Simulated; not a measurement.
## Geometry relaxation, with input and output: Cd (part 1 of 2)

Cd (2 atoms in the cell), computed with DFT PBEsol, scalar-relativistic, plane waves, PAW, no spin polarisation.

Figures and captions count atoms from 1; the log counts them from 0 in places.

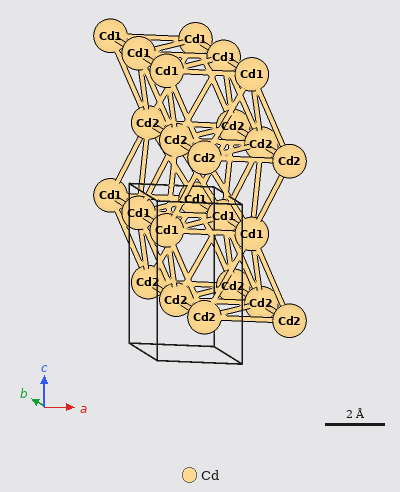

*The starting structure (ball-and-stick view of the cell of the calculation, repeated 2 × 3 × 2, seen slightly off an axis; atoms are numbered from 1 in the order of the input).*

### The input
```yaml
crystal:
  lattice:
    - [2.98, 0.0, 0.0]
    - [-1.49, 2.5807557033, 0.0]
    - [0.0, 0.0, 5.62028]
  atoms:
    - { symbol: Cd, position: [0.3333333333, 0.6666666667, 0.75] }
    - { symbol: Cd, position: [0.6666666667, 0.3333333333, 0.25] }
basis:
  ecutwfc: 420
  ecutrho_ratio: 4
kpoints:
  mp_grid: { grid: [14, 14, 6] }
hamiltonian:
  xc: pbesol
scf:
  occupations: { method: gaussian, width: 0.05 }
output:
  forces: true
  stress: true
  eigenvalues: true
relax:
  f_tol: 0.01
  max_steps: 60
  cell: { stress_tol: 0.04 }
```

Run on 8 threads of AMD EPYC (Zen 5), 64 GiB of memory available, shared host.

Launched with:
```bash
dft run input.yaml --threads 8 --pin off --max-ram 15360MiB --backend cpu --events-out ev --progress --plain --runs-dir out
```

### Log
```
Engine: dft, x86_64-unknown-linux-gnu
Pseudopotentials: kind: paw
Pseudopotential: Cd, paw, valence charge 20, recommended cutoff 420 eV (normal), Cd.paw
Functional definition: PBEsol
  exchange = pbesol_x
  correlation = pbesol_c
Crystal: 2 atoms, lattice volume = 43.224 Å³
Basis set: ecut = 420 eV, 835 PW (Γ), exchange–correlation on 40×40×80 points (8 copies of the dense FFT grid, shifted against one another)
Bands: 24, of which v1, the nominal top of the filled ones, is band 20 counted from 1 (19 counted from 0)
Symmetry: 24 space group operations
Space group: P63/mmc (ITA 194), of the structure as read, at distance tolerance 3.5e-5 Å
k-points: 96 of 1176
Non-local potential: Cd, projectors of the file, l = 0: 3, l = 1: 2, l = 2: 2, l = 3: 1
PAW form: soft (Blöchl's): semilocal exchange-correlation on the pseudo side does not see the compensation charge
PAW frozen core: Cd, regenerated for the run's functional, and the local potential with it (the file was generated under x = pbe(κ = 0.804, μ = 0.2195149727645171), c = pbe(β = 0.06672455060314922))
PAW one-centre angular grid: Cd, 590 points (default); XC on 64 Gauss nodes
Initial density: superposition of atomic densities (neutral atoms: chi_scale 0, normalization atom), corrected by the library's trained network
Initial wavefunctions: pseudopotential atomic-orbital guess
Functional: x = pbesol(κ = 0.804, μ = 0.12345679012345678), c = pbesol(β = 0.046)
SCF iter   1: F=—  HF=-16368.100035 eV  |F-HF|=—  |Δ(HF+E_count)|=         —  Δρ=5.92e-3  dr2=1.32e-2  ethr=1.77e-3  ⟨swp⟩=5.8  Hψ=8992  notcnv=0
preconditioner: auto → Kerker (q_TF=auto, 2.693 Å⁻¹)  [metal: Δε(μ)=0.042 eV  Ē_g=13.136 eV  σ=0.050 eV  W_gap=0.43  n_scr=22 (ndim 8)  ℏωp=27.7 eV  f_vac=0.000  D(μ)=1.56/eV (n_scr^D=10)]
SCF iter   2: F=—  HF=-16368.096468 eV  |F-HF|=—  |Δ(HF+E_count)|=   3.57e-3  Δρ=1.78e-3  dr2=1.54e-3  ethr=3.30e-5  ⟨swp⟩=2.6  Hψ=4582  notcnv=0
SCF iter   3: F=—  HF=-16368.095951 eV  |F-HF|=—  |Δ(HF+E_count)|=   5.17e-4  Δρ=6.28e-4  dr2=1.51e-4  ethr=3.86e-6  ⟨swp⟩=2.0  Hψ=3164  notcnv=0
SCF iter   4: F=—  HF=-16368.095904 eV  |F-HF|=—  |Δ(HF+E_count)|=   4.75e-5  Δρ=1.29e-4  dr2=5.74e-6  ethr=3.77e-7  ⟨swp⟩=2.2  Hψ=3567  notcnv=0
SCF iter   5: F=—  HF=-16368.095923 eV  |F-HF|=—  |Δ(HF+E_count)|=   1.97e-5  Δρ=2.77e-5  dr2=3.70e-7  ethr=1.44e-8  ⟨swp⟩=2.1  Hψ=4215  notcnv=0
SCF iter   6: F=-16368.095923 eV  HF=-16368.095923 eV  |F-HF|=1.04e-9  |Δ(HF+E_count)|=   2.84e-8  Δρ=4.43e-6  dr2=8.71e-9  ethr=2.50e-10  ⟨swp⟩=4.8  Hψ=8427  notcnv=0
SCF 1 converged in 6 iterations: F = -16368.095923 eV  dr2 = 8.71e-9
  greatest PAW one-centre occupation: 1.000 electrons in one spin orbital (limit 2), on the Cd atom at site 1 (counted from 0), in its partial waves of l = 0
relax step   1: F+E_penalty+E_count = -16368.09592340 eV  Δ(F+E_penalty+E_count) = +0.000e0 eV  max|allowed force component| = 7.401e-17 eV/Å  Δτ_max = 0.0000 Å  P = -1.512 GPa  Ω = 43.224 Å³  (6 SCF iters, dr2 threshold 1.00e-7 eV, accepted)
Crystal: 2 atoms, lattice volume = 41.814 Å³
Basis set: ecut = 420 eV, 811 PW (Γ), exchange–correlation on 40×40×80 points (8 copies of the dense FFT grid, shifted against one another)
Initial density: handed on by an earlier stage of this run
Initial wavefunctions: those handed on with the density
iter 1 solved again at ethr=4.37e-6 eV; its pass at ethr=3.10e-3 eV (dr2=1.75e-3 eV) is discarded
SCF iter   1: F=—  HF=-16368.102330 eV  |F-HF|=—  |Δ(HF+E_count)|=         —  Δρ=2.07e-3  dr2=1.86e-3  ethr=4.37e-6  ⟨swp⟩=1.0  Hψ=11505  notcnv=0
preconditioner: auto → Kerker (q_TF=auto, 2.708 Å⁻¹)  [metal: Δε(μ)=0.025 eV  Ē_g=13.392 eV  σ=0.050 eV  W_gap=0.27  n_scr=10 (ndim 8)  ℏωp=28.1 eV  f_vac=0.000  D(μ)=1.38/eV (n_scr^D=4)]
SCF iter   2: F=—  HF=-16368.101853 eV  |F-HF|=—  |Δ(HF+E_count)|=   4.77e-4  Δρ=9.07e-4  dr2=4.01e-4  ethr=4.37e-6  ⟨swp⟩=2.8  Hψ=3380  notcnv=0
SCF iter   3: F=—  HF=-16368.101724 eV  |F-HF|=—  |Δ(HF+E_count)|=   1.29e-4  Δρ=3.16e-4  dr2=4.06e-5  ethr=1.00e-6  ⟨swp⟩=2.3  Hψ=3009  notcnv=0
SCF iter   4: F=—  HF=-16368.101734 eV  |F-HF|=—  |Δ(HF+E_count)|=   1.02e-5  Δρ=7.64e-5  dr2=1.90e-6  ethr=1.01e-7  ⟨swp⟩=2.1  Hψ=3178  notcnv=0
SCF iter   5: F=-16368.101734 eV  HF=-16368.101734 eV  |F-HF|=2.25e-8  |Δ(HF+E_count)|=   2.86e-7  Δρ=1.50e-5  dr2=7.88e-8  ethr=5.00e-10  ⟨swp⟩=5.2  Hψ=9291  notcnv=0
SCF 2 converged in 5 iterations: F = -16368.101734 eV  dr2 = 7.88e-8
relax step   2: F+E_penalty+E_count = -16368.10173394 eV  Δ(F+E_penalty+E_count) = -5.811e-3 eV  max|allowed force component| = 6.476e-17 eV/Å  Δτ_max = 0.0000 Å  P = +0.579 GPa  Ω = 41.814 Å³  energy of the carried Pulay correction = +3.707e-4 eV  (5 SCF iters, dr2 threshold 2.00e-7 eV, accepted)
Crystal: 2 atoms, lattice volume = 42.191 Å³
iter 1 solved again at ethr=1.74e-7 eV; its pass at ethr=3.10e-3 eV (dr2=6.97e-5 eV) is discarded
SCF iter   1: F=—  HF=-16368.102879 eV  |F-HF|=—  |Δ(HF+E_count)|=         —  Δρ=4.80e-4  dr2=1.24e-4  ethr=1.74e-7  ⟨swp⟩=2.2  Hψ=11407  notcnv=0
eigensolver tolerance schedule calibrated: the retry pair's looser diagonalisation under-reported the residual by θ = 0.44 (0.10/decade); ethr = c·dr2/N_el runs at the constant in force after the calibration composes with the one it found (an armed cap, an earlier calibration), c = 9.5e-2
preconditioner: auto → Kerker (q_TF=auto, 2.704 Å⁻¹)  [metal: Δε(μ)=0.035 eV  Ē_g=13.374 eV  σ=0.050 eV  W_gap=0.36  n_scr=10 (ndim 8)  ℏωp=28.0 eV  f_vac=0.000  D(μ)=1.09/eV (n_scr^D=2)]
SCF iter   2: F=—  HF=-16368.102865 eV  |F-HF|=—  |Δ(HF+E_count)|=   1.39e-5  Δρ=2.32e-4  dr2=3.41e-5  ethr=1.74e-7  ⟨swp⟩=2.0  Hψ=3208  notcnv=0
SCF iter   3: F=—  HF=-16368.102854 eV  |F-HF|=—  |Δ(HF+E_count)|=   1.04e-5  Δρ=8.87e-5  dr2=4.76e-6  ethr=8.08e-8  ⟨swp⟩=2.3  Hψ=3233  notcnv=0
SCF iter   4: F=—  HF=-16368.102853 eV  |F-HF|=—  |Δ(HF+E_count)|=   1.03e-6  Δρ=2.34e-5  dr2=2.13e-7  ethr=1.13e-8  ⟨swp⟩=2.0  Hψ=3372  notcnv=0
SCF iter   5: F=-16368.102853 eV  HF=-16368.102853 eV  |F-HF|=2.79e-9  |Δ(HF+E_count)|=   3.82e-8  Δρ=5.45e-6  dr2=9.99e-9  ethr=4.73e-10  ⟨swp⟩=4.0  Hψ=6967  notcnv=0
SCF 3 converged in 5 iterations: F = -16368.102853 eV  dr2 = 9.99e-9
relax step   3: F+E_penalty+E_count = -16368.10285314 eV  Δ(F+E_penalty+E_count) = -1.119e-3 eV  max|allowed force component| = 1.018e-16 eV/Å  Δτ_max = 0.0000 Å  P = +0.098 GPa  Ω = 42.191 Å³  energy of the carried Pulay correction = +2.742e-4 eV  (5 SCF iters, dr2 threshold 2.00e-7 eV, accepted)
Crystal: 2 atoms, lattice volume = 42.825 Å³
iter 1 solved again at ethr=5.51e-7 eV; its pass at ethr=3.10e-3 eV (dr2=2.21e-4 eV) is discarded
SCF iter   1: F=—  HF=-16368.104318 eV  |F-HF|=—  |Δ(HF+E_count)|=         —  Δρ=6.80e-4  dr2=2.37e-4  ethr=5.51e-7  ⟨swp⟩=2.1  Hψ=12853  notcnv=0
preconditioner: auto → Kerker (q_TF=auto, 2.697 Å⁻¹)  [metal: Δε(μ)=0.052 eV  Ē_g=13.298 eV  σ=0.050 eV  W_gap=0.45  n_scr=10 (ndim 8)  ℏωp=27.8 eV  f_vac=0.000  D(μ)=0.91/eV (n_scr^D=2)]
SCF iter   2: F=—  HF=-16368.104268 eV  |F-HF|=—  |Δ(HF+E_count)|=   4.98e-5  Δρ=3.59e-4  dr2=7.39e-5  ethr=5.51e-7  ⟨swp⟩=2.2  Hψ=3296  notcnv=0
SCF iter   3: F=—  HF=-16368.104253 eV  |F-HF|=—  |Δ(HF+E_count)|=   1.47e-5  Δρ=1.27e-4  dr2=9.65e-6  ethr=1.85e-7  ⟨swp⟩=2.0  Hψ=3263  notcnv=0
SCF iter   4: F=—  HF=-16368.104252 eV  |F-HF|=—  |Δ(HF+E_count)|=   1.56e-6  Δρ=2.91e-5  dr2=3.62e-7  ethr=2.41e-8  ⟨swp⟩=2.0  Hψ=3314  notcnv=0
SCF iter   5: F=-16368.104252 eV  HF=-16368.104252 eV  |F-HF|=6.72e-9  |Δ(HF+E_count)|=   8.23e-8  Δρ=7.10e-6  dr2=1.76e-8  ethr=5.00e-10  ⟨swp⟩=4.9  Hψ=8497  notcnv=0
SCF 4 converged in 5 iterations: F = -16368.104252 eV  dr2 = 1.76e-8
relax step   4: F+E_penalty+E_count = -16368.10425163 eV  Δ(F+E_penalty+E_count) = -1.398e-3 eV  max|allowed force component| = 9.714e-17 eV/Å  Δτ_max = 0.0000 Å  P = -0.456 GPa  Ω = 42.825 Å³  energy of the carried Pulay correction = +1.222e-4 eV  (5 SCF iters, dr2 threshold 2.00e-7 eV, accepted)
Crystal: 2 atoms, lattice volume = 43.060 Å³
iter 1 solved again at ethr=9.66e-8 eV; its pass at ethr=3.10e-3 eV (dr2=3.86e-5 eV) is discarded
SCF iter   1: F=—  HF=-16368.104274 eV  |F-HF|=—  |Δ(HF+E_count)|=         —  Δρ=2.87e-4  dr2=3.64e-5  ethr=9.66e-8  ⟨swp⟩=2.9  Hψ=13938  notcnv=0
preconditioner: auto → Kerker (q_TF=auto, 2.695 Å⁻¹)  [metal: Δε(μ)=0.025 eV  Ē_g=13.290 eV  σ=0.050 eV  W_gap=0.27  n_scr=10 (ndim 8)  ℏωp=27.7 eV  f_vac=0.000  D(μ)=0.91/eV (n_scr^D=2)]
SCF iter   2: F=—  HF=-16368.104284 eV  |F-HF|=—  |Δ(HF+E_count)|=   9.58e-6  Δρ=1.97e-4  dr2=1.92e-5  ethr=9.09e-8  ⟨swp⟩=1.0  Hψ=2304  notcnv=0
SCF iter   3: F=—  HF=-16368.104282 eV  |F-HF|=—  |Δ(HF+E_count)|=   2.26e-6  Δρ=3.39e-5  dr2=8.32e-7  ethr=4.80e-8  ⟨swp⟩=1.6  Hψ=2395  notcnv=0
SCF iter   4: F=-16368.104281 eV  HF=-16368.104281 eV  |F-HF|=2.90e-9  |Δ(HF+E_count)|=   2.08e-7  Δρ=1.05e-5  dr2=2.42e-8  ethr=5.00e-10  ⟨swp⟩=5.1  Hψ=9257  notcnv=0
SCF 5 converged in 4 iterations: F = -16368.104281 eV  dr2 = 2.42e-8
relax step   5: F+E_penalty+E_count = -16368.10428141 eV  Δ(F+E_penalty+E_count) = -2.978e-5 eV  max|allowed force component| = 7.864e-17 eV/Å  Δτ_max = 0.0000 Å  P = -0.464 GPa  Ω = 43.060 Å³  energy of the carried Pulay correction = +7.395e-5 eV  (4 SCF iters, dr2 threshold 2.00e-7 eV, accepted)
Crystal: 2 atoms, lattice volume = 42.682 Å³
iter 1 solved again at ethr=2.15e-7 eV; its pass at ethr=3.10e-3 eV (dr2=8.59e-5 eV) is discarded
SCF iter   1: F=—  HF=-16368.105273 eV  |F-HF|=—  |Δ(HF+E_count)|=         —  Δρ=3.99e-4  dr2=7.70e-5  ethr=2.15e-7  ⟨swp⟩=2.4  Hψ=11942  notcnv=0
preconditioner: auto → Kerker (q_TF=auto, 2.699 Å⁻¹)  [metal: Δε(μ)=0.011 eV  Ē_g=13.327 eV  σ=0.050 eV  W_gap=0.12  n_scr=10 (ndim 8)  ℏωp=27.8 eV  f_vac=0.000  D(μ)=0.92/eV (n_scr^D=2)]
SCF iter   2: F=—  HF=-16368.105266 eV  |F-HF|=—  |Δ(HF+E_count)|=   7.18e-6  Δρ=1.71e-4  dr2=1.71e-5  ethr=1.93e-7  ⟨swp⟩=2.6  Hψ=3327  notcnv=0
SCF iter   3: F=—  HF=-16368.105261 eV  |F-HF|=—  |Δ(HF+E_count)|=   5.21e-6  Δρ=6.69e-5  dr2=2.23e-6  ethr=4.27e-8  ⟨swp⟩=2.3  Hψ=3132  notcnv=0
SCF iter   4: F=-16368.105260 eV  HF=-16368.105260 eV  |F-HF|=1.88e-8  |Δ(HF+E_count)|=   3.44e-7  Δρ=1.77e-5  dr2=9.52e-8  ethr=5.00e-10  ⟨swp⟩=2.9  Hψ=8173  notcnv=0
SCF 6 converged in 4 iterations: F = -16368.105260 eV  dr2 = 9.52e-8
relax step   6: F+E_penalty+E_count = -16368.10526014 eV  Δ(F+E_penalty+E_count) = -9.787e-4 eV  max|allowed force component| = 7.401e-17 eV/Å  Δτ_max = 0.0000 Å  P = -0.063 GPa  Ω = 42.682 Å³  energy of the carried Pulay correction = +1.665e-4 eV  (4 SCF iters, dr2 threshold 2.00e-7 eV, accepted)
Crystal: 2 atoms, lattice volume = 42.615 Å³
iter 1 solved again at ethr=8.75e-9 eV; its pass at ethr=3.10e-3 eV (dr2=3.50e-6 eV) is discarded
SCF iter   1: F=—  HF=-16368.105289 eV  |F-HF|=—  |Δ(HF+E_count)|=         —  Δρ=6.24e-5  dr2=2.20e-6  ethr=8.75e-9  ⟨swp⟩=2.6  Hψ=11386  notcnv=0
preconditioner: auto → Kerker (q_TF=auto, 2.700 Å⁻¹)  [metal: Δε(μ)=0.045 eV  Ē_g=13.333 eV  σ=0.050 eV  W_gap=0.42  n_scr=10 (ndim 8)  ℏωp=27.9 eV  f_vac=0.000  D(μ)=0.91/eV (n_scr^D=2)]
SCF iter   2: F=—  HF=-16368.105302 eV  |F-HF|=—  |Δ(HF+E_count)|=   1.31e-5  Δρ=3.44e-5  dr2=6.98e-7  ethr=5.51e-9  ⟨swp⟩=2.3  Hψ=3319  notcnv=0
SCF iter   3: F=—  HF=-16368.105302 eV  |F-HF|=—  |Δ(HF+E_count)|=   1.54e-7  Δρ=1.25e-5  dr2=9.61e-8  ethr=1.75e-9  ⟨swp⟩=1.4  Hψ=2662  notcnv=0
SCF iter   4: F=-16368.105302 eV  HF=-16368.105302 eV  |F-HF|=1.23e-9  |Δ(HF+E_count)|=   1.49e-8  Δρ=2.98e-6  dr2=3.46e-9  ethr=9.51e-11  ⟨swp⟩=4.0  Hψ=7180  notcnv=0
SCF 7 converged in 4 iterations: F = -16368.105302 eV  dr2 = 3.46e-9
relax step   7: F+E_penalty+E_count = -16368.10530209 eV  Δ(F+E_penalty+E_count) = -4.195e-5 eV  max|allowed force component| = 1.619e-16 eV/Å  Δτ_max = 0.0000 Å  P = +0.003 GPa  Ω = 42.615 Å³  energy of the carried Pulay correction = +1.828e-4 eV  (4 SCF iters, dr2 threshold 3.80e-8 eV, accepted)
Initial wavefunctions: pseudopotential atomic-orbital guess (no wavefunctions were taken with the density)
iter 1 solved again at ethr=1.85e-9 eV; its pass at ethr=3.10e-3 eV (dr2=7.39e-7 eV) is discarded
```

Run time: the PBEsol cell relaxation behind this (2 atoms in its input) took 3.6 s on 8 threads of AMD EPYC 9R45 (Zen 5). The machine was shared, and the program was a development build.
